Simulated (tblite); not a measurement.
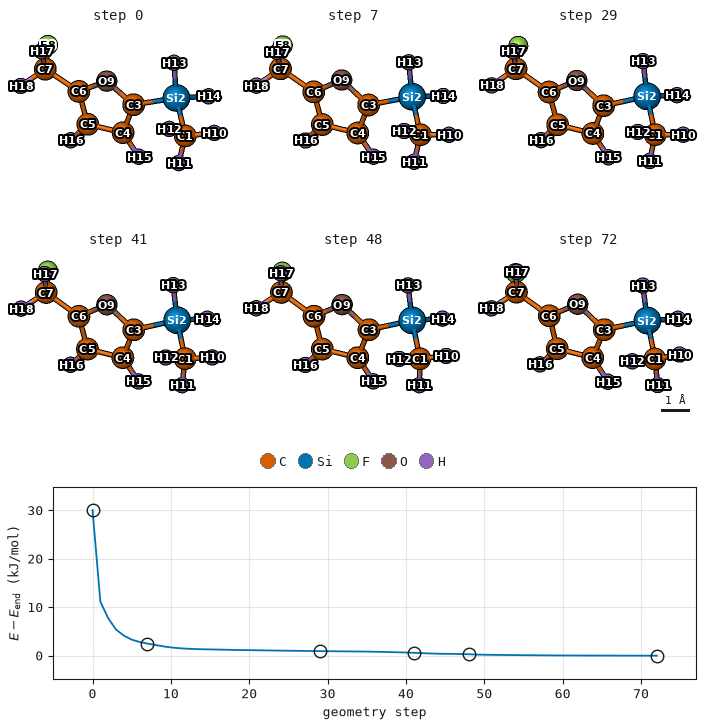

Frames of a relaxation of C6H9FOSi, marked on the history of the run. Style: ball-and-stick. Shown at a tilt.

All numbers below come from GFN2-xTB geometry optimisation, gas phase (tblite 0.8.0). 

**Describe the path.**

After 72 geometry steps the energy has fallen by 30.1 kJ/mol. H12 moves most after the best rigid fit: 0.45 Å. By element the largest moves are H 0.45 Å, F 0.19 Å, C 0.07 Å, Si 0.06 Å, O 0.05 Å. Among the contacts that change: Si2–C3 1.831 → 1.879 Å, C1–H12 1.127 → 1.087 Å, C3–O9 1.314 → 1.353 Å, Si2–H13 1.496 → 1.465 Å. Among the angles between lasting bonds that change: Si2–C3–O9 123.2° → 117.2°, H10–C1–H11 113.3° → 107.6°, Si2–C1–H10 105.5° → 111.0°. Among other motions, torsion angles change about C1–Si2 by about 20°. The run took 0.93 s on 1 thread of Arm Neoverse N1 (shared host). From step 0 to 7: H12 moves most (0.08 Å), energy −27.6 kJ/mol. From step 7 to 29: H14 moves most (0.08 Å), energy −1.56 kJ/mol. From step 29 to 41: H12 moves most (0.12 Å), energy −0.35 kJ/mol. From step 41 to 48: H12 moves most (0.10 Å), energy −0.30 kJ/mol. From step 48 to 72: H12 moves most (0.13 Å), energy −0.30 kJ/mol.

| step | E − E(0), kJ/mol |
| --- | --- |
| 0 | 0.00 |
| 1 | -18.92 |
| 2 | -22.33 |
| 3 | -24.68 |
| 4 | -25.93 |
| 5 | -26.76 |
| 6 | -27.23 |
| 7 | -27.57 |
| 8 | -27.85 |
| 9 | -28.14 |
| 10 | -28.36 |
| 13 | -28.69 |
| 17 | -28.84 |
| 20 | -28.93 |
| 23 | -29.00 |
| 26 | -29.06 |
| 30 | -29.14 |
| 33 | -29.19 |
| 36 | -29.26 |
| 39 | -29.37 |
| 43 | -29.60 |
| 46 | -29.69 |
| 49 | -29.84 |
| 52 | -29.91 |
| 56 | -29.98 |
| 59 | -30.01 |
| 62 | -30.03 |
| 65 | -30.04 |
| 69 | -30.06 |
| 72 | -30.06 |
